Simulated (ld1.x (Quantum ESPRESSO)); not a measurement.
Run report: Rb, pseudopotential generation

Rubidium (Rb, Z = 37), core [Ar] 3d10 4s2, reference valence 4p6 5s1 5p0, valence charge 7. Level asked for: PAW potential, LDA (PZ), fully relativistic, made with ld1.x (Quantum ESPRESSO) 7.5.

### Input file
```
 &input
   title='Rb', zed=37., rel=2, dft='PZ', iswitch=3,
   config='[Kr] 4d-2 5s1 5p0', rel_dist='average',
   nld=5, rlderiv=5.40, eminld=-3.0, emaxld=5.0, deld=0.02
 /
 &inputp
   pseudotype=3, lpaw=.true., tm=.true., lloc=-1, rcloc=3.45,
   nlcc=.true., new_core_ps=.true., rcore=1.55,
   which_augfun='BESSEL', rmatch_augfun=2.90,
   file_pseudopw='Rb.UPF', file_wfcaegen='ae.wfc', file_wfcncgen='nc.wfc', file_beta='beta', file_chi='chi', file_wfcusgen='us.wfc'
 /
5
5S  1  0   1.00   0.00  4.35  4.75  0.0
5S  1  0   0.00   5.05  4.35  4.75  0.0
4P  2  1   6.00   0.00  2.65  3.30  0.0
5P  3  1   0.00   0.00  2.65  3.30  0.0
4D  3  2  -2.00   0.05  3.70  5.00  0.0
 &test
   configts(1)='4p6 5s1 5p0'
 /
```

Command:
```bash
ld1.x < Rb.in > Rb.out
```

### Log
```
     Program LD1 v.7.5

     !!!!!!!!!!!!!!!!!!! WARNING !!!!!!!!!!!!!!!!!!!!!!!
     Message from routine ld1_readin:
     US requires at least two energies per channel 4D
     !!!!!!!!!!!!!!!!!!!!!!!!!!!!!!!!!!!!!!!!!!!!!!!!!!!

     !!!!!!!!!!!!!!!!!!! WARNING !!!!!!!!!!!!!!!!!!!!!!!
     Message from routine ld1_readin:
     US requires at least two energies per channel 4D
     !!!!!!!!!!!!!!!!!!!!!!!!!!!!!!!!!!!!!!!!!!!!!!!!!!!
     --------------------------- All-electron run ----------------------------

     Rb
     dirac relativistic calculation

     atomic number is 37.00
     dft =PZ   lsd =0 sic =0 latt =0  beta=0.20 tr2=1.0E-14
     Exchange-correlation= PZ
                           (   1   1   0   0   0   0   0)
     mesh =1219 r(mesh) = 100.89517 a.u. xmin = -7.00 dx = 0.01250
     1 Ry =  13.60569312 eV, c = 137.03599908

     n l j   nl                  e(Ry)          e(Ha)          e(eV)
     Spin orbit split results
     1 0 0.5 1S 1( 2.00)     -1102.7973      -551.3987    -15004.3221
     2 0 0.5 2S 1( 2.00)      -147.3218       -73.6609     -2004.4146
     2 1 0.5 2P 1( 2.00)      -133.7347       -66.8673     -1819.5530
     2 1 1.5 2P 1( 4.00)      -129.2755       -64.6378     -1758.8835
     3 0 0.5 3S 1( 2.00)       -21.8187       -10.9094      -296.8588
     3 1 0.5 3P 1( 2.00)       -16.9498        -8.4749      -230.6134
     3 1 1.5 3P 1( 4.00)       -16.2783        -8.1391      -221.4769
     4 0 0.5 4S 1( 2.00)        -2.3485        -1.1743       -31.9535
     4 1 0.5 4P 1( 2.00)        -1.2227        -0.6114       -16.6360
     4 1 1.5 4P 1( 4.00)        -1.1568        -0.5784       -15.7387
     3 2 1.5 3D 1( 4.00)        -7.7235        -3.8618      -105.0842
     3 2 2.5 3D 1( 6.00)        -7.6095        -3.8047      -103.5321
     5 0 0.5 5S 1( 1.00)        -0.1738        -0.0869        -2.3653
     5 1 0.5 5P 1( 0.00)        -0.0594        -0.0297        -0.8080
     5 1 1.5 5P 1( 0.00)        -0.0569        -0.0284        -0.7737
     Averaged results
     1 0     1S 1( 2.00)     -1102.7973      -551.3987    -15004.3221
     2 0     2S 1( 2.00)      -147.3218       -73.6609     -2004.4146
     2 1     2P 1( 6.00)      -130.7619       -65.3810     -1779.1066
     3 0     3S 1( 2.00)       -21.8187       -10.9094      -296.8588
     3 1     3P 1( 6.00)       -16.5021        -8.2510      -224.5224
     4 0     4S 1( 2.00)        -2.3485        -1.1743       -31.9535
     4 1     4P 1( 6.00)        -1.1788        -0.5894       -16.0378
     3 2     3D 1(10.00)        -7.6551        -3.8276      -104.1530
     5 0     5S 1( 1.00)        -0.1738        -0.0869        -2.3653
     5 1     5P 1( 0.00)        -0.0577        -0.0289        -0.7852

     final scf error:  5.6E-15 reached in  29 iterations

     Etot =   -5955.800040 Ry,   -2977.900020 Ha,  -81032.787645 eV

     Ekin =    6123.486633 Ry,    3061.743316 Ha,   83314.279967 eV
     Encl =  -14387.955149 Ry,   -7193.977574 Ha, -195758.102420 eV
     Eh   =    2503.052753 Ry,    1251.526377 Ha,   34055.767632 eV
     Exc  =    -194.384277 Ry,     -97.192139 Ha,   -2644.732823 eV

     normalization and overlap integrals

     s(1S/1S) =  1.000000  <r> =   0.0403  <r2> =    0.0022  r(max) =   0.0264
     s(2S/2S) =  1.000000  <r> =   0.1778  <r2> =    0.0373  r(max) =   0.1498
     s(2P/2P) =  1.000000  <r> =   0.1524  <r2> =    0.0285  r(max) =   0.1181
     s(2P/2P) =  1.000000  <r> =   0.1565  <r2> =    0.0299  r(max) =   0.1211
     s(3S/3S) =  1.000000  <r> =   0.5115  <r2> =    0.3008  r(max) =   0.4500
     s(3P/3P) =  1.000000  <r> =   0.5123  <r2> =    0.3071  r(max) =   0.4389
     s(3P/3P) =  1.000000  <r> =   0.5229  <r2> =    0.3198  r(max) =   0.4500
     s(4S/4S) =  1.000000  <r> =   1.4532  <r2> =    2.4131  r(max) =   1.2543
     s(4P/4P) =  1.000000  <r> =   1.7015  <r2> =    3.3703  r(max) =   1.4037
     s(4P/4P) =  1.000000  <r> =   1.7420  <r2> =    3.5348  r(max) =   1.4392
     s(3D/3D) =  1.000000  <r> =   0.5235  <r2> =    0.3361  r(max) =   0.3922
     s(3D/3D) =  1.000000  <r> =   0.5273  <r2> =    0.3409  r(max) =   0.3922
     s(5S/5S) =  1.000000  <r> =   5.1153  <r2> =   30.0874  r(max) =   4.2168
     s(5P/5P) =  1.000000  <r> =   7.2785  <r2> =   61.2196  r(max) =   6.0592
     s(5P/5P) =  1.000000  <r> =   7.4085  <r2> =   63.3878  r(max) =   6.1354

     ------------------------ End of All-electron run ------------------------

     --------------------- Generating PAW atomic setup --------------------

      Generating local potential from pseudized AE potential:
      Matching radius rcloc =   3.4500

      Local pseudo, rcloc= 3.452 Estimated cut-off energy=     2.04 Ry

      Computing core charge for nlcc:

       r > 1.55 : true rho core
      Core charge pseudized with two Bessel functions
      Integrated core pseudo-charge :   4.00

     Fully relativistic calculation: |psi|^2

     Wfc 5S LC norm =  0.99998696 SC norm =  0.00001248 missing  0.00000056
     Speed at rcutus      0.165 a.u.,  v/c =  0.001202,  (v/c)^2 =  0.00000144

     Wfc 4P LC norm =  0.99988297 SC norm =  0.00011703 missing  0.00000000
     Speed at rcutus      0.181 a.u.,  v/c =  0.001321,  (v/c)^2 = -0.00000174

     Wfc 4P LC norm =  0.99988783 SC norm =  0.00011217 missing  0.00000000
     Speed at rcutus      0.182 a.u.,  v/c =  0.001331,  (v/c)^2 = -0.00000177

     Wfc 5P LC norm =  0.99999384 SC norm =  0.00000610 missing  0.00000006
     Speed at rcutus      0.156 a.u.,  v/c =  0.001141,  (v/c)^2 =  0.00000130

     Wfc 5P LC norm =  0.99999401 SC norm =  0.00000493 missing  0.00000107
     Speed at rcutus      0.147 a.u.,  v/c =  0.001072,  (v/c)^2 =  0.00000115
      Wfc-us  5S rcutus= 4.778  Estimated cut-off energy=     5.47 Ry
      Wfc-us  5S rcutus= 4.778  Estimated cut-off energy=     2.72 Ry
      Wfc-us  4P rcutus= 3.284  Estimated cut-off energy=     8.03 Ry
      Wfc-us  4P rcutus= 3.284  Estimated cut-off energy=     8.00 Ry
      Wfc-us  5P rcutus= 3.284  Estimated cut-off energy=    15.21 Ry
      Wfc-us  5P rcutus= 3.284  Estimated cut-off energy=    15.14 Ry
      Wfc-us  4D rcutus= 5.023  Estimated cut-off energy=     4.50 Ry
      Wfc-us  4D rcutus= 5.023  Estimated cut-off energy=     4.49 Ry

     Required augmentation: BESSEL   radius:    2.900000
     Suggested rho cutoff for augmentation:  11.53 Ry

     Estimated PAW energy = -214.573472 Ryd

     The PAW screened D coefficients
     0.66552     5.37513     0.00000     0.00000     0.00000     0.00000
     0.00000     0.00000
     5.37513    39.80590     0.00000     0.00000     0.00000     0.00000
     0.00000     0.00000
     0.00000     0.00000    -1.15411     0.00000    -0.14608     0.00000
     0.00000     0.00000
     0.00000     0.00000     0.00000    -1.07693     0.00000    -0.13957
     0.00000     0.00000
     0.00000     0.00000    -0.14608     0.00000    -0.31376     0.00000
     0.00000     0.00000
     0.00000     0.00000     0.00000    -0.13957     0.00000    -0.26960
     0.00000     0.00000
     0.00000     0.00000     0.00000     0.00000     0.00000     0.00000
    -0.01710     0.00000
     0.00000     0.00000     0.00000     0.00000     0.00000     0.00000
     0.00000    -0.01684

     The PAW descreened D coefficients (US)
    -0.55942    -4.36039     0.00000     0.00000     0.00000     0.00000
     0.00000     0.00000
    -4.36039   -44.04991     0.00000     0.00000     0.00000     0.00000
     0.00000     0.00000
     0.00000     0.00000    -0.03920     0.00000    -0.36017     0.00000
     0.00000     0.00000
     0.00000     0.00000     0.00000    -0.02548     0.00000    -0.33609
     0.00000     0.00000
     0.00000     0.00000    -0.36017     0.00000    -0.58490     0.00000
     0.00000     0.00000
     0.00000     0.00000     0.00000    -0.33609     0.00000    -0.50873
     0.00000     0.00000
     0.00000     0.00000     0.00000     0.00000     0.00000     0.00000
     0.20270     0.00000
     0.00000     0.00000     0.00000     0.00000     0.00000     0.00000
     0.00000     0.19835

     ------------------- End of pseudopotential generation -------------------

     --------------------------- All-electron run ----------------------------

     Rb
     dirac relativistic calculation

     atomic number is 37.00
     dft = SLA  PZ   NOGX NOGC   lsd =0 sic =0 latt =0  beta=0.20 tr2=1.0E-14
     Exchange-correlation=  SLA  PZ   NOGX NOGC
                           (   1   1   0   0   0   0   0)
     mesh =1219 r(mesh) = 100.89517 a.u. xmin = -7.00 dx = 0.01250
     1 Ry =  13.60569312 eV, c = 137.03599908

     n l j   nl                  e(Ry)          e(Ha)          e(eV)
     Spin orbit split results
     1 0 0.5 1S 1( 2.00)     -1102.7973      -551.3987    -15004.3221
     2 0 0.5 2S 1( 2.00)      -147.3218       -73.6609     -2004.4146
     2 1 0.5 2P 1( 2.00)      -133.7347       -66.8673     -1819.5530
     2 1 1.5 2P 1( 4.00)      -129.2755       -64.6378     -1758.8835
     3 0 0.5 3S 1( 2.00)       -21.8187       -10.9094      -296.8588
     3 1 0.5 3P 1( 2.00)       -16.9498        -8.4749      -230.6134
     3 1 1.5 3P 1( 4.00)       -16.2783        -8.1391      -221.4769
     4 0 0.5 4S 1( 2.00)        -2.3485        -1.1743       -31.9535
     4 1 0.5 4P 1( 2.00)        -1.2227        -0.6114       -16.6360
     4 1 1.5 4P 1( 4.00)        -1.1568        -0.5784       -15.7387
     3 2 1.5 3D 1( 4.00)        -7.7235        -3.8618      -105.0842
     3 2 2.5 3D 1( 6.00)        -7.6095        -3.8047      -103.5321
     5 0 0.5 5S 1( 1.00)        -0.1738        -0.0869        -2.3653
     5 1 0.5 5P 1( 0.00)        -0.0594        -0.0297        -0.8080
     5 1 1.5 5P 1( 0.00)        -0.0569        -0.0284        -0.7737
     Averaged results
     1 0     1S 1( 2.00)     -1102.7973      -551.3987    -15004.3221
     2 0     2S 1( 2.00)      -147.3218       -73.6609     -2004.4146
     2 1     2P 1( 6.00)      -130.7619       -65.3810     -1779.1066
     3 0     3S 1( 2.00)       -21.8187       -10.9094      -296.8588
     3 1     3P 1( 6.00)       -16.5021        -8.2510      -224.5224
     4 0     4S 1( 2.00)        -2.3485        -1.1743       -31.9535
     4 1     4P 1( 6.00)        -1.1788        -0.5894       -16.0378
     3 2     3D 1(10.00)        -7.6551        -3.8276      -104.1530
     5 0     5S 1( 1.00)        -0.1738        -0.0869        -2.3653
     5 1     5P 1( 0.00)        -0.0577        -0.0289        -0.7852

     final scf error:  5.6E-15 reached in  29 iterations

     Etot =   -5955.800040 Ry,   -2977.900020 Ha,  -81032.787645 eV

     Ekin =    6123.486633 Ry,    3061.743316 Ha,   83314.279967 eV
     Encl =  -14387.955149 Ry,   -7193.977574 Ha, -195758.102420 eV
     Eh   =    2503.052753 Ry,    1251.526377 Ha,   34055.767632 eV
     Exc  =    -194.384277 Ry,     -97.192139 Ha,   -2644.732823 eV

     normalization and overlap integrals

     s(1S/1S) =  1.000000  <r> =   0.0403  <r2> =    0.0022  r(max) =   0.0264
     s(2S/2S) =  1.000000  <r> =   0.1778  <r2> =    0.0373  r(max) =   0.1498
     s(2P/2P) =  1.000000  <r> =   0.1524  <r2> =    0.0285  r(max) =   0.1181
     s(2P/2P) =  1.000000  <r> =   0.1565  <r2> =    0.0299  r(max) =   0.1211
     s(3S/3S) =  1.000000  <r> =   0.5115  <r2> =    0.3008  r(max) =   0.4500
     s(3P/3P) =  1.000000  <r> =   0.5123  <r2> =    0.3071  r(max) =   0.4389
     s(3P/3P) =  1.000000  <r> =   0.5229  <r2> =    0.3198  r(max) =   0.4500
     s(4S/4S) =  1.000000  <r> =   1.4532  <r2> =    2.4131  r(max) =   1.2543
     s(4P/4P) =  1.000000  <r> =   1.7015  <r2> =    3.3703  r(max) =   1.4037
     s(4P/4P) =  1.000000  <r> =   1.7420  <r2> =    3.5348  r(max) =   1.4392
     s(3D/3D) =  1.000000  <r> =   0.5235  <r2> =    0.3361  r(max) =   0.3922
     s(3D/3D) =  1.000000  <r> =   0.5273  <r2> =    0.3409  r(max) =   0.3922
     s(5S/5S) =  1.000000  <r> =   5.1153  <r2> =   30.0874  r(max) =   4.2168
     s(5P/5P) =  1.000000  <r> =   7.2785  <r2> =   61.2196  r(max) =   6.0592
     s(5P/5P) =  1.000000  <r> =   7.4085  <r2> =   63.3878  r(max) =   6.1354

     ------------------------ End of All-electron run ------------------------

     Computing logarithmic derivative in   5.38088

       Warning: n=1, l=0 expected 0 nodes, found 1
       Setting wfc to zero for this iteration
       (This warning will only be printed once per wavefunction)

       Zero norm: self consistency problem; state:  3 (l=  0, j=0.5)

       Warning: n=2, l=1 expected 0 nodes, found 1
       Setting wfc to zero for this iteration
       (This warning will only be printed once per wavefunction)

       Zero norm: self consistency problem; state:  1 (l=  1, j=0.5)
       Zero norm: self consistency problem; state:  2 (l=  1, j=1.5)
       Zero norm: self consistency problem; state:  3 (l=  0, j=0.5)
       Zero norm: self consistency problem; state:  3 (l=  0, j=0.5)
       Zero norm: self consistency problem; state:  1 (l=  1, j=0.5)
       Zero norm: self consistency problem; state:  2 (l=  1, j=1.5)
       Zero norm: self consistency problem; state:  3 (l=  0, j=0.5)
       Zero norm: self consistency problem; state:  1 (l=  1, j=0.5)
       Zero norm: self consistency problem; state:  2 (l=  1, j=1.5)
       Zero norm: self consistency problem; state:  3 (l=  0, j=0.5)
       Zero norm: self consistency problem; state:  1 (l=  1, j=0.5)
       Zero norm: self consistency problem; state:  2 (l=  1, j=1.5)

 %%%%%%%%%%%%%%%%%%%%%%%%%%%%%%%%%%%%%%%%%%%%%%%%%%%%%%%%%%%%%%%%%%%%%%%%%%%%%%
     Error in routine new_paw_hamiltonian (1):
     negative rho
 %%%%%%%%%%%%%%%%%%%%%%%%%%%%%%%%%%%%%%%%%%%%%%%%%%%%%%%%%%%%%%%%%%%%%%%%%%%%%%

     stopping ...
```

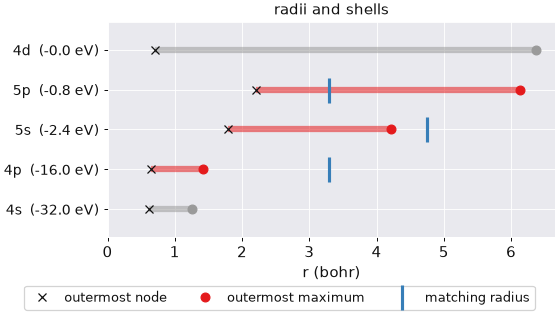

Fig. 1: Outer shells of the all-electron reference atom: each bar runs from the outermost node (or the nucleus) to the outermost maximum of u(r); the tick is the radius chosen for the pseudo-wave. Shells without a tick have no pseudo-wave of their own. Levels, nodes and maxima are from ld1.x, scalar-relativistic.

- Radii against the shells: 4p: 3.30 bohr, outside the maximum; 5s: 4.75 bohr, outside the maximum; 5p: 3.30 bohr, between node and maximum.

### Outcome

- outcome: ended with an error
- hardware: 1 CPU thread, shared host
- wall time: 0.63 s

### Diagnosis

The generator stopped with the message “new_paw_hamiltonian: negative rho”. In words: the spherical valence density built from the smooth waves and the augmentation charge turned negative at some radius.
